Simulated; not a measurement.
**Computed against measured: atomisation enthalpy at 298 K**

10 molecules of light elements (H to F); the atomisation enthalpy at 298 K in kJ/mol, computed less measured. Shapes, held fixed at every level: PBE0-D4/def2-TZVP. Flexible molecules stand in one conformer, not always the lowest. Thermal terms are harmonic and unscaled (PBE0-D4/def2-TZVP); the spin-orbit lowering of the free atoms is taken from their spectra. Programs: an electronic-structure code. Measured values: Active Thermochemical Tables, CRC Handbook of Chemistry and Physics.

Levels: A = SPW92/def2-TZVPP; B = PBE0-D4/def2-TZVPP; C = wB97X-V/def2-TZVPP.

| molecule | from tabulated heats | A | B | C |
| --- | --- | --- | --- | --- |
| H2O (SMILES O) | 927 | +133 | -29 | -17 |
| CH3N (methanimine) | 1755 | +269 | 0 | +1 |
| CH3NO (formamide) | 2286 | +424 | +7 | +5 |
| C4F8 (octafluorocyclobutane) | 5045 | +1336 | +91 | +59 |
| C5H7N (1-methylpyrrole) | 5480 | +906 | +84 | +8 |
| C4H9N (SMILES C1CCNC1) | 5306 | +799 | +46 | +13 |
| C5H8O2 (delta-valerolactone) | 6206 | +1047 | +62 | +15 |
| C4H11N (isobutylamine) | 5837 | +823 | +27 | +6 |
| C6H10 (1,5-hexadiene) | 6397 | +898 | +50 | -15 |
| C6H10 (1-methylcyclopentene) | 6485 | +932 | +68 | -2 |

**Question.** Sum up the errors.

**Answer.** 
| level | kind | mean error | mean absolute error | worst case |
| --- | --- | --- | --- | --- |
| SPW92/def2-TZVPP | LDA | +756.7 | 756.7 | C4F8 |
| PBE0-D4/def2-TZVPP | global hybrid | +40.6 | 46.4 | C4F8 |
| wB97X-V/def2-TZVPP | range-separated hybrid | +7.3 | 14.1 | C4F8 |

On this set wB97X-V/def2-TZVPP has the smallest mean absolute error and SPW92/def2-TZVPP the largest. SPW92/def2-TZVPP is too high in 10 of 10; PBE0-D4/def2-TZVPP is too high in 8 of 10; wB97X-V/def2-TZVPP is too high in 7 of 10. The heats of C4F8 come from older tables and can be uncertain by 10 kJ/mol or more. The set is small.

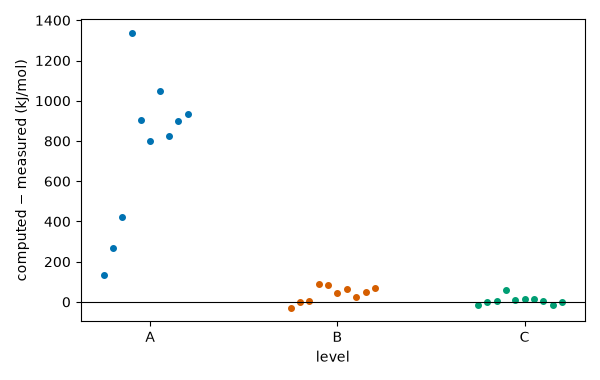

Errors of each level, one point a molecule.

Time and hardware: 40 timed runs behind this (inputs of 3 to 16 atoms) needed 0.15 s to 6.2 min of wall time each (median 4.1 s), on 2 to 4 threads of various AMD EPYC and Arm Neoverse processors (where recorded), plus one NVIDIA H100 GPU for 16 of the runs. Of these: PBE0-D4/def2-TZVPP single point (10 runs), 0.2 to 11 s each on 2 to 4 threads, plus one NVIDIA H100 GPU for 4 of the runs; PBE0-D4/def2-TZVP vibrational analysis (10 runs), 0.8 s to 6.2 min each on 2 to 4 threads, plus one NVIDIA H100 GPU for 4 of the runs. Each time covers all that its run computed. Some hosts and some GPUs were shared with other jobs. The program was a development build.
